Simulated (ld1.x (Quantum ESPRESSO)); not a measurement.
# An ultrasoft potential for Ho, from input to tests

Aim: build the potential from the settings below, then test how well it stands in for the atom: other configurations, scattering, ghost states and the plane-wave cutoff that it needs.

The numbers are computed with ld1.x (Quantum ESPRESSO) 7.5 (LDA (PW92), scalar-relativistic, spin-unpolarised reference atom).

**1. Settings**

Typed settings, in words:

* element: holmium (Ho, Z = 67)
* type: ultrasoft
* frozen core: [Kr] 4d10
* valence charge: 21
* reference configuration: 4f10 5s2 5p6 5d1 6s2 6p0
* partial waves: 5s (bound): rcut 1.60, rcutus 1.90 bohr; 6s (bound): rcut 1.60, rcutus 1.90 bohr; 5p (bound): rcut 2.35, rcutus 2.90 bohr; 6p (bound, empty): rcut 2.35, rcutus 2.90 bohr; 5d (bound): rcut 2.00, rcutus 2.65 bohr; 5d channel at 0.2 Ry: rcut 2.00, rcutus 2.65 bohr; 4f (bound): rcut 0.85, rcutus 0.95 bohr; 4f channel at 2.75 Ry: rcut 0.85, rcutus 0.95 bohr
* local potential: all-electron potential smoothed inside 2.55 bohr (lloc = -2)
* core correction: Bessel-smoothed model core inside 1.00 bohr
* augmentation charge: PSQ, inside the norm-conserving radii

An earlier all-electron run gives the scale for the radii.

All-electron outer shells of the reference configuration (LDA (PW92), scalar-relativistic, ld1.x):

| shell | level (eV) | outermost node (bohr) | outermost maximum (bohr) |
| --- | --- | --- | --- |
| 4p | -309.75 | 0.27 | 0.51 |
| 4d | -166.15 | 0.25 | 0.52 |
| 5s | -54.54 | 0.61 | 1.13 |
| 5p | -29.25 | 0.66 | 1.28 |
| 4f | -9.56 | – | 0.52 |
| 6s | -4.48 | 1.52 | 3.18 |
| 5d | -2.36 | 0.74 | 1.91 |
| 6p | -1.39 | 1.83 | 4.46 |

**2. The generation run**

Contents of Ho.in:

```
 &input
   title='Ho', zed=67., rel=1, dft='PW', iswitch=3,
   config='[Xe] 4f10 5d1 6s2 6p0',
   nld=4, rlderiv=3.15, eminld=-6.0, emaxld=5.0, deld=0.02
 /
 &inputp
   pseudotype=3, tm=.true., lloc=-2, rcloc=2.55,
   nlcc=.true., new_core_ps=.true., rcore=1.00,
   which_augfun='PSQ', rmatch_augfun_nc=.true.,
   file_pseudopw='Ho.UPF', file_wfcaegen='ae.wfc', file_wfcncgen='nc.wfc', file_beta='beta', file_chi='chi', file_wfcusgen='us.wfc'
 /
8
5S  1  0   2.00   0.00  1.60  1.90  0.0
6S  2  0   2.00   0.00  1.60  1.90  0.0
5P  2  1   6.00   0.00  2.35  2.90  0.0
6P  3  1   0.00   0.00  2.35  2.90  0.0
5D  3  2   1.00   0.00  2.00  2.65  0.0
5D  3  2   0.00   0.20  2.00  2.65  0.0
4F  4  3  10.00   0.00  0.85  0.95  0.0
4F  4  3   0.00   2.75  0.85  0.95  0.0
 &test
   configts(1)='4f10 5s2 5p6 5d1 6s2 6p0'
 /
```

Started as:

```console
$ ld1.x < Ho.in > Ho.out
```

The output, Ho.out (without the banner and most projector matrices):

```text
     Program LD1 v.7.5
     --------------------------- All-electron run ----------------------------

     Ho
     scalar relativistic calculation

     atomic number is 67.00
     dft =PW   lsd =0 sic =0 latt =0  beta=0.20 tr2=1.0E-14
     Exchange-correlation= PW
                           (   1   4   0   0   0   0   0)
     mesh =1265 r(mesh) =  99.01857 a.u. xmin = -7.00 dx = 0.01250
     1 Ry =  13.60569312 eV, c = 137.03599908

     n l     nl                  e(Ry)          e(Ha)          e(eV)
     1 0     1S 1( 2.00)     -4076.0135     -2038.0068    -55456.9892
     2 0     2S 1( 2.00)      -682.2970      -341.1485     -9283.1234
     2 1     2P 1( 6.00)      -604.7441      -302.3721     -8227.9628
     3 0     3S 1( 2.00)      -152.8064       -76.4032     -2079.0371
     3 1     3P 1( 6.00)      -129.1107       -64.5554     -1756.6407
     4 0     4S 1( 2.00)       -30.5776       -15.2888      -416.0295
     4 1     4P 1( 6.00)       -22.7659       -11.3830      -309.7461
     3 2     3D 1(10.00)       -98.9859       -49.4930     -1346.7718
     5 0     5S 1( 2.00)        -4.0089        -2.0045       -54.5443
     5 1     5P 1( 6.00)        -2.1497        -1.0748       -29.2478
     4 2     4D 1(10.00)       -12.2121        -6.1061      -166.1546
     4 3     4F 1(10.00)        -0.7023        -0.3512        -9.5555
     5 2     5D 1( 1.00)        -0.1738        -0.0869        -2.3651
     6 0     6S 1( 2.00)        -0.3294        -0.1647        -4.4816
     6 1     6P 1( 0.00)        -0.1021        -0.0510        -1.3887

     final scf error:  5.8E-15 reached in  29 iterations

     Etot =  -25216.197515 Ry,  -12608.098757 Ha, -343083.845114 eV

     Ekin =   27267.729693 Ry,   13633.864846 Ha,  370996.362362 eV
     Encl =  -61783.933011 Ry,  -30891.966506 Ha, -840613.232483 eV
     Eh   =    9823.566635 Ry,    4911.783317 Ha,  133656.433005 eV
     Exc  =    -523.560831 Ry,    -261.780415 Ha,   -7123.407997 eV

     normalization and overlap integrals

     s(1S/1S) =  1.000000  <r> =   0.0208  <r2> =    0.0006  r(max) =   0.0132
     s(2S/2S) =  1.000000  <r> =   0.0881  <r2> =    0.0092  r(max) =   0.0749
     s(2P/2P) =  1.000000  <r> =   0.0781  <r2> =    0.0074  r(max) =   0.0605
     s(3S/3S) =  1.000000  <r> =   0.2301  <r2> =    0.0605  r(max) =   0.2113
     s(3P/3P) =  1.000000  <r> =   0.2291  <r2> =    0.0608  r(max) =   0.2086
     s(4S/4S) =  1.000000  <r> =   0.5186  <r2> =    0.3037  r(max) =   0.4821
     s(4P/4P) =  1.000000  <r> =   0.5496  <r2> =    0.3437  r(max) =   0.5068
     s(3D/3D) =  1.000000  <r> =   0.2080  <r2> =    0.0508  r(max) =   0.1687
     s(5S/5S) =  1.000000  <r> =   1.2577  <r2> =    1.7815  r(max) =   1.1278
     s(5P/5P) =  1.000000  <r> =   1.4852  <r2> =    2.5128  r(max) =   1.2780
     s(4D/4D) =  1.000000  <r> =   0.5947  <r2> =    0.4106  r(max) =   0.5196
     s(4F/4F) =  1.000000  <r> =   0.7960  <r2> =    0.8395  r(max) =   0.5196
     s(5D/5D) =  1.000000  <r> =   2.8275  <r2> =   10.0173  r(max) =   1.9066
     s(6S/6S) =  1.000000  <r> =   3.7981  <r2> =   16.4332  r(max) =   3.1829
     s(6P/6P) =  1.000000  <r> =   5.4310  <r2> =   34.0812  r(max) =   4.4607

     ------------------------ End of All-electron run ------------------------

     --------------------- Generating US pseudopotential ---------------------

      Generating local potential from pseudized AE potential:
      Matching radius rcloc =   2.5500
      Enforcing V''(0)=0 (lloc=-2)

      Local pseudo, rcloc= 2.574 Estimated cut-off energy=     4.90 Ry

      Computing core charge for nlcc:

       r > 1.01 : true rho core
      Core charge pseudized with two Bessel functions
      Integrated core pseudo-charge :  15.45
      Wfc-us  5S rcutus= 1.907  Estimated cut-off energy=    14.93 Ry
      Wfc-us  6S rcutus= 1.907  Estimated cut-off energy=    29.57 Ry
      Wfc-us  5P rcutus= 2.916  Estimated cut-off energy=    10.40 Ry
      Wfc-us  6P rcutus= 2.916  Estimated cut-off energy=    19.54 Ry
      Wfc-us  5D rcutus= 2.639  Estimated cut-off energy=    16.32 Ry
      Wfc-us  5D rcutus= 2.639  Estimated cut-off energy=    17.80 Ry
      Wfc-us  4F rcutus= 0.947  Estimated cut-off energy=   175.36 Ry
      Wfc-us  4F rcutus= 0.947  Estimated cut-off energy=   219.38 Ry

     Q pseudized with Bessel functions
     Expected ecutrho=     963.7646 due to l1=  3   l2=  3

     ------------------- End of pseudopotential generation -------------------

     [... the all-electron block is printed once more ...]


     Computing logarithmic derivative in   3.16318
     Computing logarithmic derivative in   3.16318
     Computing the partial wave expansion
     R is outside the sphere for l=    0 j= 0.00
     R is outside the sphere for l=    0 j= 0.00
     R is outside the sphere for l=    1 j= 0.00
     R is outside the sphere for l=    1 j= 0.00
     R is outside the sphere for l=    2 j= 0.00
     R is outside the sphere for l=    2 j= 0.00
     R is outside the sphere for l=    3 j= 0.00
     R is outside the sphere for l=    3 j= 0.00

     ---------------------- Testing the pseudopotential ----------------------

     Ho
     scalar relativistic calculation

     atomic number is 67.00   valence charge is 21.00
     dft =PW   lsd =0 sic =0 latt =0  beta=0.20 tr2=1.0E-14
     mesh =1265 r(mesh) =  99.01857 xmin = -7.00 dx = 0.01250

     n l     nl             e AE (Ry)        e PS (Ry)    De AE-PS (Ry)
     4 3     4F   1(10.00)       -0.70232       -0.70228       -0.00003
     1 0     5S   1( 2.00)       -4.00893       -4.00889       -0.00004
     2 1     5P   1( 6.00)       -2.14967       -2.14964       -0.00003
     3 2     5D   1( 1.00)       -0.17383       -0.17382       -0.00001
     2 0     6S   1( 2.00)       -0.32939       -0.32938       -0.00001
     3 1     6P   1( 0.00)       -0.10207       -0.10207       -0.00000

     eps = 8.0E-16  iter =  6

     Etot =  -25216.197515 Ry,  -12608.098757 Ha, -343083.845114 eV
     Etotps =  -406.529378 Ry,    -203.264689 Ha,   -5531.113958 eV

     Ekin =     177.195513 Ry,      88.597756 Ha,    2410.867772 eV
     Encl =    -677.342838 Ry,    -338.671419 Ha,   -9215.718789 eV
     Ehrt =     339.915420 Ry,     169.957710 Ha,    4624.784894 eV
     Ecxc =     -94.897549 Ry,     -47.448775 Ha,   -1291.146933 eV
     (Ecc =     -44.247144 Ry,     -22.123572 Ha,    -602.013061 eV)
     Epseu=    -151.399924 Ry,     -75.699962 Ha,   -2059.900902 eV

     ---------------------- End of pseudopotential test ----------------------
```

It took 1.6 s on 1 thread of Neoverse-V1, shared host. This counts the later configuration tests of the new file too.

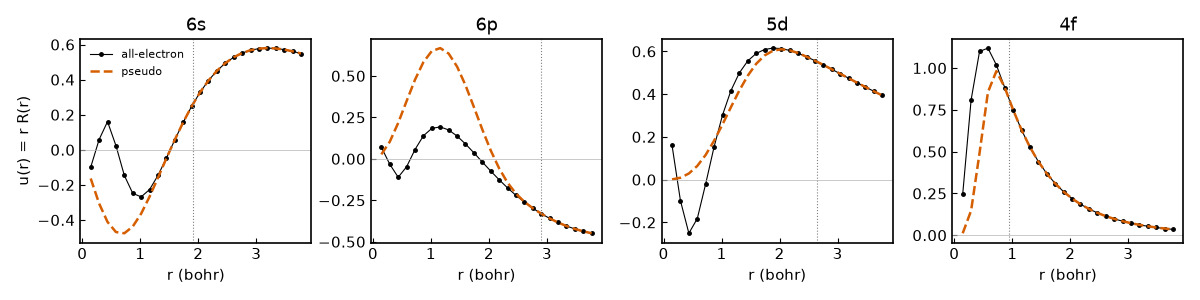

All-electron and pseudo partial waves (6s, 6p, 5d, 4f), with the matching radii dotted. The curves join 26 sampled radii, too few to resolve the innermost nodes.

**3. Transferability test**

Contents of Ho.test.in:

```
 &input
   title='Ho', zed=67., rel=1, dft='PW', iswitch=2,
   config='[Xe] 4f10 5d1 6s2 6p0'
 /
 &test
   file_pseudo='Ho.UPF', nconf=10,
   configts(1)='4f10 5s2 5p6 5d1 6s2 6p0',
   configts(2)='4f11 5s2 5p6 5d0 6s2 6p0',
   configts(3)='4f11 5s2 5p6 5d0 6s1 6p0',
   configts(4)='4f11 5s2 5p6 5d0 6s0 6p0',
   configts(5)='4f11 5s2 5p6 5d1 6s1 6p0',
   configts(6)='4f11 5s2 5p6 5d0 6s0 6p1',
   configts(7)='4f9 5s2 5p6 5d0 6s0 6p0',
   configts(8)='4f10 5s2 5p6 5d0 6s2 6p0',
   configts(9)='4f10 5s2 5p6 5d1 6s2 6p0', lsdts(9)=1,
   configts(10)='4f11 5s2 5p6 5d0 6s2 6p0', lsdts(10)=1
 /
```

Started as:

```console
$ ld1.x < Ho.test.in > Ho.test.out
```

Ho.test.out, the pseudopotential blocks:

```text
     ---------------------- Testing the pseudopotential ----------------------

     Ho
     scalar relativistic calculation

     atomic number is 67.00   valence charge is 21.00
     dft =PW   lsd =0 sic =0 latt =0  beta=0.20 tr2=1.0E-14
     mesh =1265 r(mesh) =  99.01857 xmin = -7.00 dx = 0.01250

     n l     nl             e AE (Ry)        e PS (Ry)    De AE-PS (Ry)
     4 3     4F   1(10.00)       -0.70232       -0.70228       -0.00003
     1 0     5S   1( 2.00)       -4.00893       -4.00889       -0.00004
     2 1     5P   1( 6.00)       -2.14967       -2.14964       -0.00003
     3 2     5D   1( 1.00)       -0.17383       -0.17382       -0.00001
     2 0     6S   1( 2.00)       -0.32939       -0.32938       -0.00001
     3 1     6P   1( 0.00)       -0.10207       -0.10207       -0.00000

     eps = 7.9E-16  iter =  6

     Etot =  -25216.197515 Ry,  -12608.098757 Ha, -343083.845113 eV
     Etotps =  -406.529378 Ry,    -203.264689 Ha,   -5531.113959 eV

     Ekin =     177.195513 Ry,      88.597756 Ha,    2410.867771 eV
     Encl =    -677.342838 Ry,    -338.671419 Ha,   -9215.718789 eV
     Ehrt =     339.915420 Ry,     169.957710 Ha,    4624.784894 eV
     Ecxc =     -94.897549 Ry,     -47.448775 Ha,   -1291.146933 eV
     (Ecc =     -44.247144 Ry,     -22.123572 Ha,    -602.013061 eV)
     Epseu=    -151.399924 Ry,     -75.699962 Ha,   -2059.900902 eV

     ---------------------- End of pseudopotential test ----------------------
```

9 tests gave no usable energy difference (4f11 5s2 5p6 5d0 6s2 6p0; 4f11 5s2 5p6 5d0 6s1 6p0; 4f11 5s2 5p6 5d0 6s0 6p0; 4f11 5s2 5p6 5d1 6s1 6p0; others); the test run stopped with "negative rho".

**4. Logarithmic derivatives**

Taken from the files of the generation run. The phase is arctan(r·u′/u) with u = r·R, unwrapped, with energies in Ry. A pole is an energy at which the radial function vanishes at the test radius. The pseudo phase is shifted by a multiple of π to meet the all-electron one at the reference energy. Levels narrower than the energy grid can be missing from the poles. The last column is the largest difference on the grid between −1 and +1 Ry.

```tsv
channel	radius (bohr)	reference (Ry)	poles AE	poles PS	window around the reference with phases within 0.05 rad (Ry)	largest difference near zero (rad)
s	3.16	-0.33	-3.99, 1.47	-3.99, 1.47	below 4.3	0.000
p	3.16	-0.10	-2.09, 2.64	-2.09, 2.55	below 4.2	0.008
d	3.16	-0.17	0.34, 4.76	0.34	below 2.1	0.000
f	3.16	-0.70	-0.69, 2.88	-0.69, 2.88	below 4.6	0.004
```

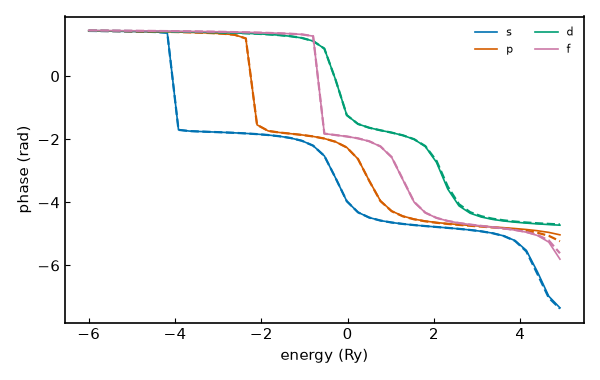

Phases by channel: all-electron solid, pseudo dashed.

**5. Cutoff and ghost test in a Bessel basis**

A separate test, outside the generator: the pseudo-atom's Hamiltonian at the reference potential is diagonalised in spherical Bessel functions j_l(qr) that vanish at 20 bohr, with q² up to the cutoff.

All-electron valence levels (Ry): 5s -4.0089, 6s -0.3294, 5p -2.1497, 6p -0.1021, 5d -0.1738, 4f -0.7023. The lowest levels of each channel (Ry) by cutoff; the last column sums, over occupied levels, occupation times the distance from the level at 400 Ry. A positive value at high cutoff is not a bound level.

| cutoff (Ry) | s #1 | s #2 | p #1 | p #2 | d #1 | f #1 | Σ f·Δε (mRy) |
| --- | --- | --- | --- | --- | --- | --- | --- |
| 8 | -3.9483 | -0.3053 | -2.1472 | -0.0675 | -0.1449 | 0.0998 | 8234.8 |
| 18 | -4.0086 | -0.3277 | -2.1496 | -0.1014 | -0.1737 | 0.0998 | 8026.1 |
| 35 | -4.0089 | -0.3294 | -2.1497 | -0.1020 | -0.1738 | 0.0998 | 8021.5 |
| 55 | -4.0089 | -0.3294 | -2.1497 | -0.1021 | -0.1738 | 0.0998 | 8021.2 |
| 90 | -4.0089 | -0.3294 | -2.1497 | -0.1021 | -0.1738 | -0.1816 | 5207.2 |
| 140 | -4.0089 | -0.3294 | -2.1497 | -0.1021 | -0.1738 | -0.6917 | 106.2 |
| 230 | -4.0089 | -0.3294 | -2.1497 | -0.1021 | -0.1738 | -0.7017 | 6.2 |
| 400 | -4.0089 | -0.3294 | -2.1497 | -0.1021 | -0.1738 | -0.7024 | 0.0 |

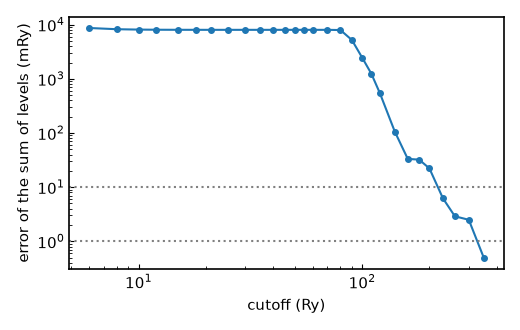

Occupation-weighted error of the valence levels against the cutoff; the dotted lines mark 10 and 1 mRy.

The sum stays within 10 mRy from 230 Ry and within 1 mRy only somewhere over 300 Ry. The sum leaves out empty levels, which can need more. Ghost test: no level below the all-electron spectrum of its channel (s, p, d, f tested).

**6. Summary of results**

| quantity | value |
| --- | --- |
| cutoffs for 10 and 1 mRy, occupied levels | 230 Ry and over 300 Ry |
| bound ghosts | none found |
| configuration tests | no usable energy difference |
| largest phase difference near zero energy, channels read | 0.008 rad |
| lowest eigenvalue of the overlap (Bessel basis) | 0.081 (p) |
| density cutoff estimated by the generator | 964 Ry |

What this shows: The test run broke off, so later configurations gave nothing; no test gave an energy difference. By its cutoff, 230 Ry for the looser tolerance, it is very hard. The tighter tolerance needs over 300 Ry, and converged work needs a cutoff nearer that. The slowest occupied level is 4f: taken alone it needs 230 Ry to come within 1 mRy, against 21 Ry for 6s. It is free of bound ghosts as far as tested. Near zero energy the phases of the channels with partial waves agree within 0.008 rad.
